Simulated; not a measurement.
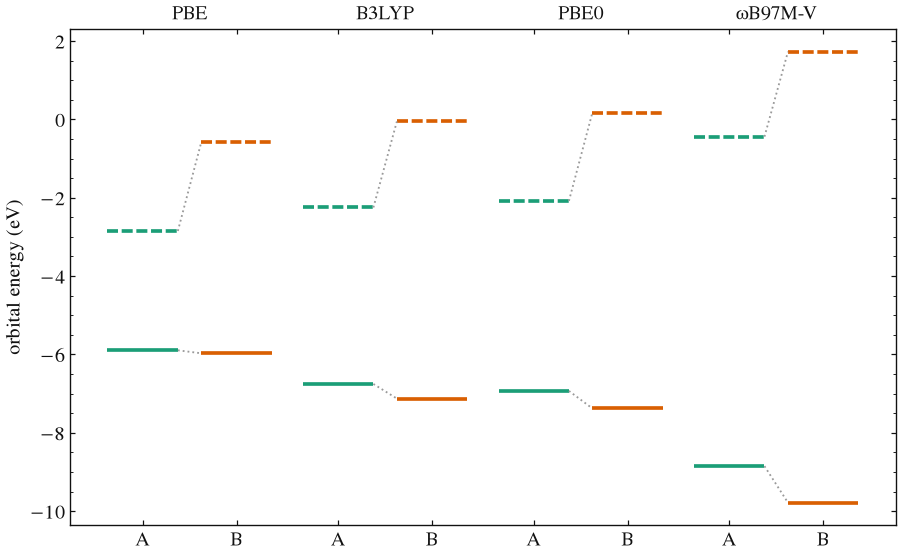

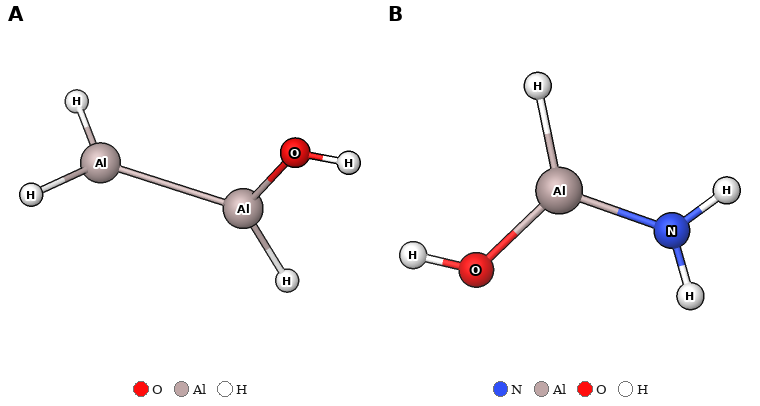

One change: A, Al₂H₄O (SMILES [OH][AlH][AlH2]), becomes B, AlNH₄O (SMILES [NH2][AlH][OH]). AlH₂ on Al is replaced by NH₂. HOMO (solid) and LUMO (dashed) computed in def2-TZVPP at PBE0-D4/def2-TZVP geometries, both minima by their frequencies, gas phase. Empty levels above zero depend strongly on the basis.

What does the change do to HOMO and LUMO?

PBE: the HOMO falls by 0.08 eV, the LUMO rises by 2.27 eV, and the separation goes from 3.05 to 5.39 eV. B3LYP: the HOMO falls by 0.37 eV, the LUMO rises by 2.20 eV, and the separation goes from 4.50 to 7.07 eV. PBE0: the HOMO falls by 0.45 eV, the LUMO rises by 2.26 eV, and the separation goes from 4.85 to 7.55 eV. ωB97M-V: the HOMO falls by 0.93 eV, the LUMO rises by 2.17 eV, and the separation goes from 8.41 to 11.51 eV.

Do the functionals agree on the effect?

They agree on the direction for both levels; the HOMO shift lies between −0.93 and −0.08 eV and the LUMO shift between 2.17 and 2.27 eV, while the separations themselves differ by up to 6.1 eV between functionals.
